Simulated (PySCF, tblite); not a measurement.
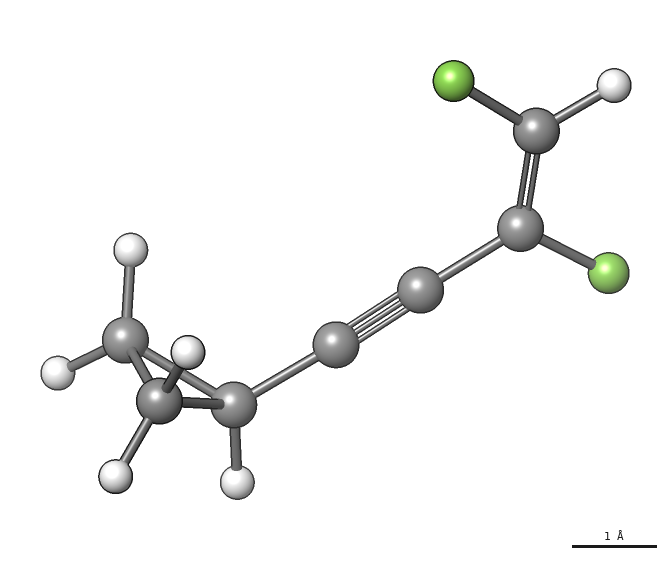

Rendered structure (ball-and-stick style). Double and triple bonds are drawn as two and three sticks. Colours: fluorine green, carbon grey, hydrogen white.

The geometry was computed by an optimisation with GFN2-xTB. A GFN2-xTB frequency run at this geometry shows a minimum.

Describe the molecule.

The molecule is C7H6F2. Its SMILES string is `F/C=C(/F)C#CC1CC1`. Independent rings (smallest set): 1 of 3 members. Among its groups: alkene, alkyne, C–F bond. This geometry has Cs symmetry. Coordination, clear cases only: 2 C trigonal planar; 2 C linear.

The parts below concern this one geometry. Atoms keep their numbers from picture to picture.

## Geometry

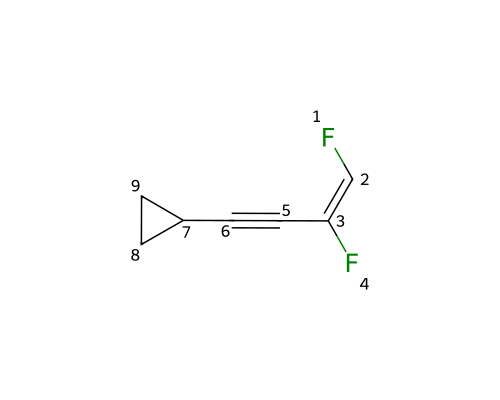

Skeletal drawing with numbered atoms; wedges and dashes mark any stereocentres. The configuration is that of a computed structure (GFN2-xTB).

Give the R/S and E/Z labels.

Answer. C2=C3: E.

## Bond orders

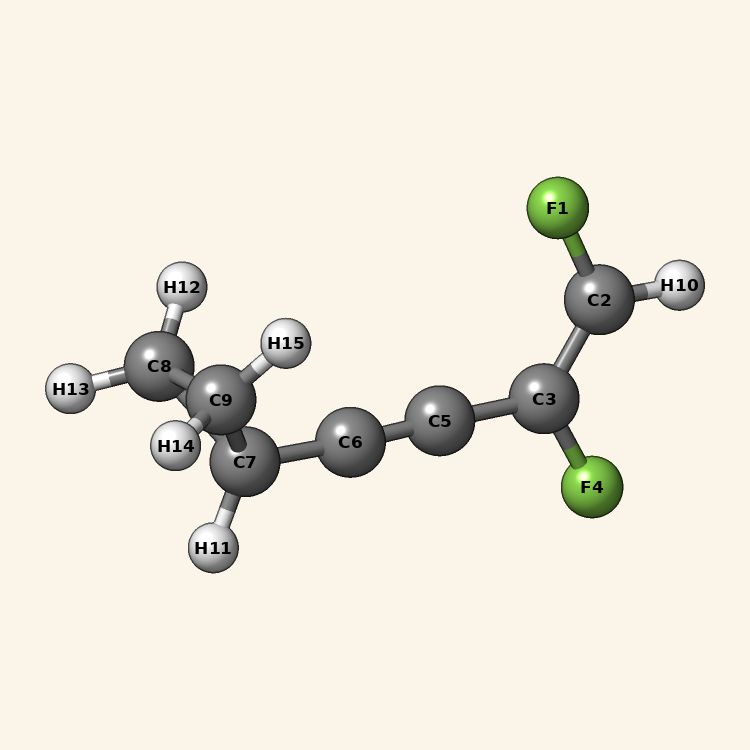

Every bond is drawn as one stick. A GFN2-xTB frequency run at this geometry shows a minimum. Method: PBE0/pcSseg-1 (PySCF 2.14.0).

Which bond has the highest Mayer bond order?

Answer. C5–C6, 2.28, at a length of 1.206 Å.

List the Mayer bond orders of F1–C2, C2–C3, C2–H10, C3–F4, C3–C5, C5–C6, C6–C7, C7–C8, C7–H11, C8–C9, C8–H13, C8–H12 (one bond of each equivalent set).

| bond | Mayer order | length (Å) |
| --- | --- | --- |
| F1–C2 | 0.98 | 1.340 |
| C2–C3 | 1.76 | 1.334 |
| C2–H10 | 0.96 | 1.078 |
| C3–F4 | 0.93 | 1.353 |
| C3–C5 | 1.09 | 1.405 |
| C5–C6 | 2.28 | 1.206 |
| C6–C7 | 1.16 | 1.420 |
| C7–C8 | 0.92 | 1.510 |
| C7–H11 | 0.91 | 1.084 |
| C8–C9 | 0.98 | 1.491 |
| C8–H13 | 0.95 | 1.079 |
| C8–H12 | 0.95 | 1.079 |

## Electronic properties

A GFN2-xTB frequency run at this geometry shows a minimum. Method: PBE0/pcSseg-1, gas phase (PySCF 2.14.0).

Predict the main results.

- dipole moment: 1.95 D
- HOMO energy (Kohn–Sham orbital): −6.62 eV
- LUMO energy (Kohn–Sham orbital): −0.74 eV
- HOMO–LUMO gap: 5.89 eV

## NMR shielding

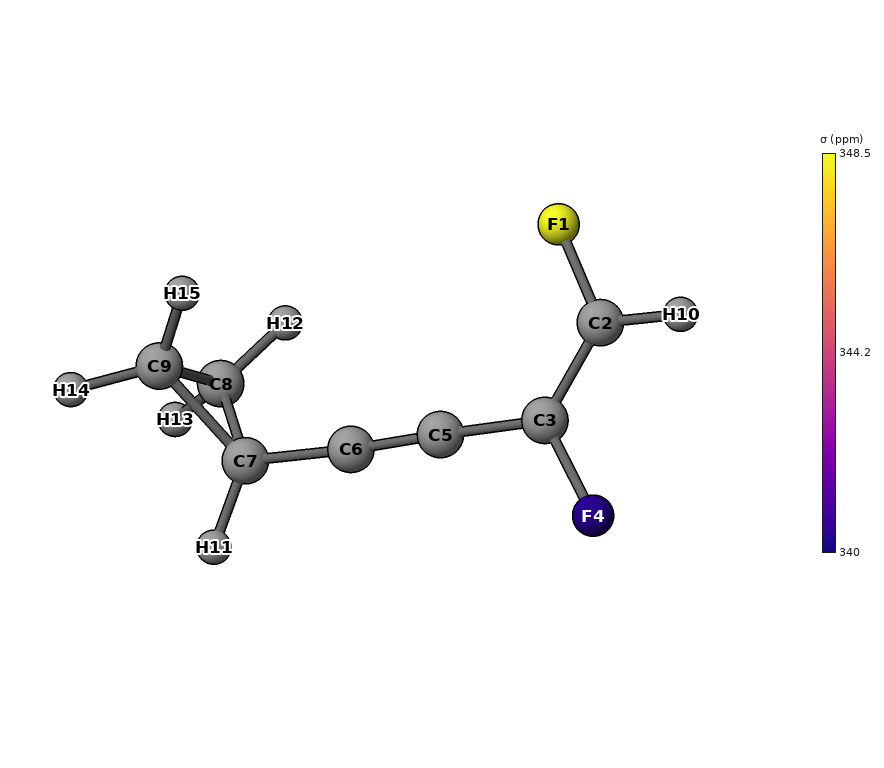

Atoms are coloured by their isotropic NMR shieldings (F only, the others grey). A GFN2-xTB frequency run at this geometry shows a minimum. Method: GIAO PBE0/pcSseg-1 NMR shielding, non-relativistic, gas phase (PySCF 2.14.0).

Give the isotropic NMR shieldings of the F atoms atom by atom.

```csv
atom,σ (ppm)
F1,348.4
F4,340.4
```

Wall times with 15 atoms in the input: PBE0/pcSseg-1 NMR shielding in PySCF, 56 s, on one thread of Arm Neoverse N1. The hosts were shared with other jobs.
